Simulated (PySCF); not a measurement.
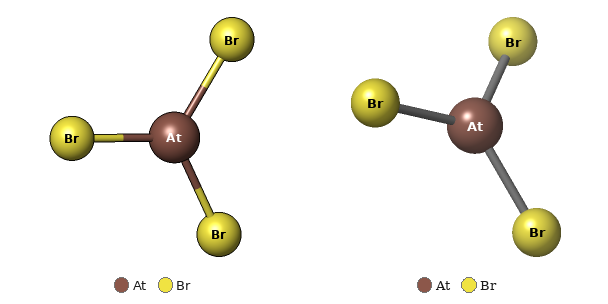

The same structure drawn twice, from different directions.

Describe the molecule.

It has 4 atoms: 1 astatine and 3 bromine (AtBr3). This geometry has D3h symmetry. All atoms lie on one plane. Coordination: 1 At trigonal planar.

More results for the same structure follow; atom numbers are the same in all pictures, views and colours differ. The computed structure is the end point of a PBE0/def2-SVP with core potentials optimisation.

**Vibrations**

Harmonic vibrations computed with RKS-based PBE0, At def2-SVP with ECP60, Br def2-SVP; scalar-relativistic core potentials; density fitting (PySCF 2.14.0) at a stationary point of the same level.

**How many vibrational modes are there, and where do they lie?**

6 modes: 31, 31, 82, 187, 205, 205 cm⁻¹.

**Bond orders**

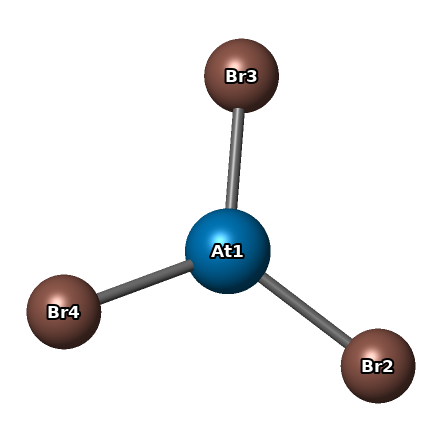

The thickness of each stick grows with its Mayer bond order. Method: PBE0/def2-SVP, core potentials on At (PySCF 2.14.0).

List the Mayer bond orders of At1–Br2 (one bond of each equivalent set).

| bond | Mayer order | length (Å) |
| --- | --- | --- |
| At1–Br2 | 0.80 | 2.691 |

**Charges**

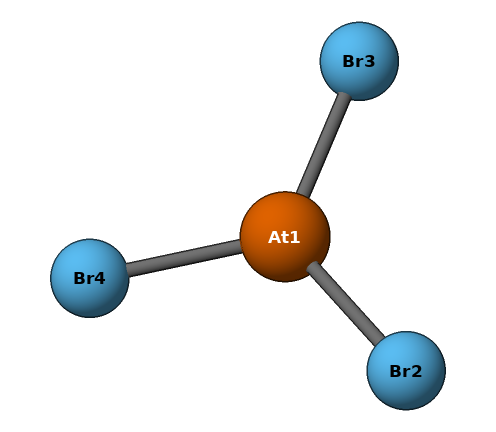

The questions are on atomic polar tensor charges. Properties computed with RKS-based PBE0, At def2-SVP with ECP60, Br def2-SVP; scalar-relativistic core potentials; density fitting (PySCF 2.14.0).

Give the atomic polar tensor charges atom by atom.

```json
{"atom": "At1", "value (e)": "1.40"}
{"atom": "Br2", "value (e)": "−0.47"}
{"atom": "Br3", "value (e)": "−0.47"}
{"atom": "Br4", "value (e)": "−0.47"}
```

The PySCF run behind this (4 atoms in its input) took 28 s (wall time) on 4 threads (processor not recorded).
